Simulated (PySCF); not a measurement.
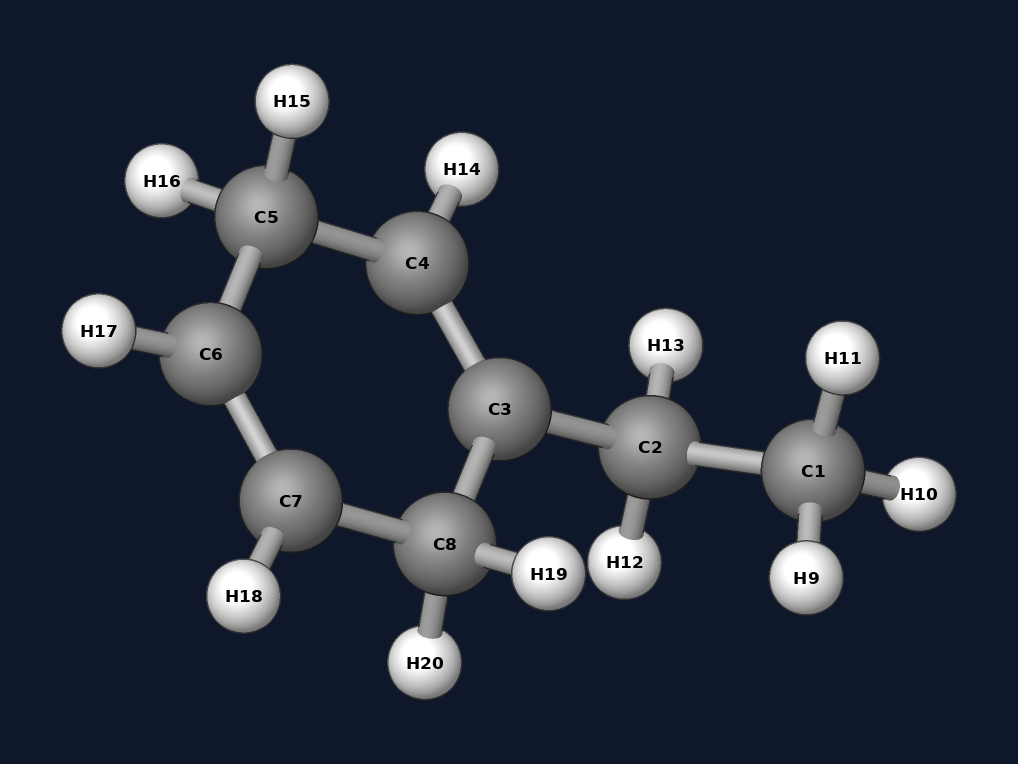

Computed geometry: PBE0-D3(BJ)/def2-SVP optimisation. No frequency run is at hand to confirm it as a minimum. Level of theory: GIAO CAM-B3LYP/pcSseg-1 NMR shielding, non-relativistic, gas phase (PySCF 2.14.0). Principal shieldings σ11 ≤ σ22 ≤ σ33, span Ω = σ33 − σ11, skew κ = 3(σiso − σ22)/Ω.

Give the shielding tensors of the C atoms.

```json
{"atom": "C1", "σ11": "153.9", "σ22": "166.3", "σ33": "182.8", "σiso": "167.7", "Ω": "29.0", "κ": "0.14"}
{"atom": "C2", "σ11": "132.2", "σ22": "139.5", "σ33": "168.8", "σiso": "146.9", "Ω": "36.6", "κ": "0.60"}
{"atom": "C3", "σ11": "−90.2", "σ22": "37.5", "σ33": "158.1", "σiso": "35.2", "Ω": "248.3", "κ": "−0.03"}
{"atom": "C4", "σ11": "−55.7", "σ22": "76.1", "σ33": "140.1", "σiso": "53.5", "Ω": "195.8", "κ": "−0.35"}
{"atom": "C5", "σ11": "132.6", "σ22": "162.5", "σ33": "163.5", "σiso": "152.9", "Ω": "30.9", "κ": "−0.94"}
{"atom": "C6", "σ11": "−74.9", "σ22": "59.2", "σ33": "158.1", "σiso": "47.5", "Ω": "232.9", "κ": "−0.15"}
{"atom": "C7", "σ11": "−74.0", "σ22": "61.0", "σ33": "155.6", "σiso": "47.5", "Ω": "229.6", "κ": "−0.18"}
{"atom": "C8", "σ11": "131.7", "σ22": "163.1", "σ33": "164.0", "σiso": "153.0", "Ω": "32.3", "κ": "−0.94"}
```

Shieldings and span in ppm.

Time and hardware: the CAM-B3LYP/pcSseg-1 NMR shielding run behind this (20 atoms in its input) took 60 s on one thread (processor not recorded).
